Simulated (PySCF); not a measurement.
Input

```
{"job": {"kind": "uv", "xc": "CAM-B3LYP", "basis": "def2-SVPD", "dynamic": true, "nstates": 6, "ntriplets": 0}, "charge": 0, "multiplicity": 1}
C      2.506020     0.703928     0.050318
C      1.069853     0.476644     0.497335
C      0.401096    -0.707319    -0.198851
Si    -1.379469    -1.037072     0.349422
Si    -2.711379     0.867890     0.018380
H      2.559409     0.895264    -1.033513
H      2.960019     1.564304     0.565582
H      3.131798    -0.178897     0.259229
H      0.481300     1.393667     0.315349
H      1.044422     0.324654     1.590855
H      0.984494    -1.630227    -0.029774
H      0.394075    -0.552987    -1.292882
H     -1.961837    -2.176969    -0.428598
H     -1.416785    -1.405177     1.802232
H     -2.287686     1.983568     0.922020
H     -2.576927     1.341984    -1.396325
H     -4.154495     0.574597     0.282422
```

Command:

```sh
OMP_NUM_THREADS=1 python probes_run.py task.json out
```

Geometry: PBE0-D3(BJ)/def2-SVP.

Theory: PySCF, CAM-B3LYP/def2-SVPD, SCF density, gas phase.

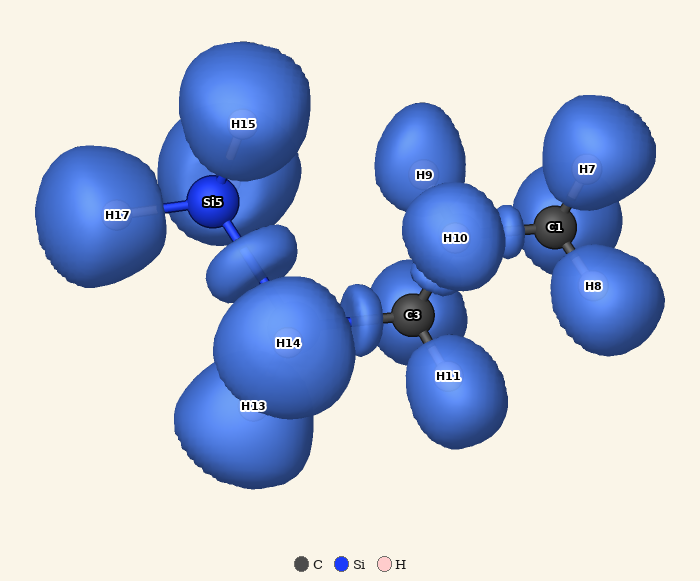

C3H12Si2 (SMILES CCC[SiH2][SiH3]). Isosurface of the ELF at 0.85 (blue), seen across its widest extent. Core shells and regions of very low density are left out.

**Describe the localisation domains.**

At this value the surface marks out two regions between bonded C–C atoms (shared pairs), one region between bonded C–Si atoms (shared pairs), one region between bonded Si–Si atoms (shared pairs) and twelve regions around hydrogen nuclei.

Values along some short contacts:
C–C (1.52 Å): the ELF peaks at about 0.95 between the atoms, as expected for a covalent bond. C–Si (1.89 Å): the ELF peaks at about 0.95 between the atoms; a covalent bond.

Timing: the TDDFT CAM-B3LYP/def2-SVPD run behind this (17 atoms in its input) took 97 s of wall time on one thread of Intel Xeon at 2.5 GHz, with a peak memory of 1 GiB. The host was shared with other jobs, which can slow a run.
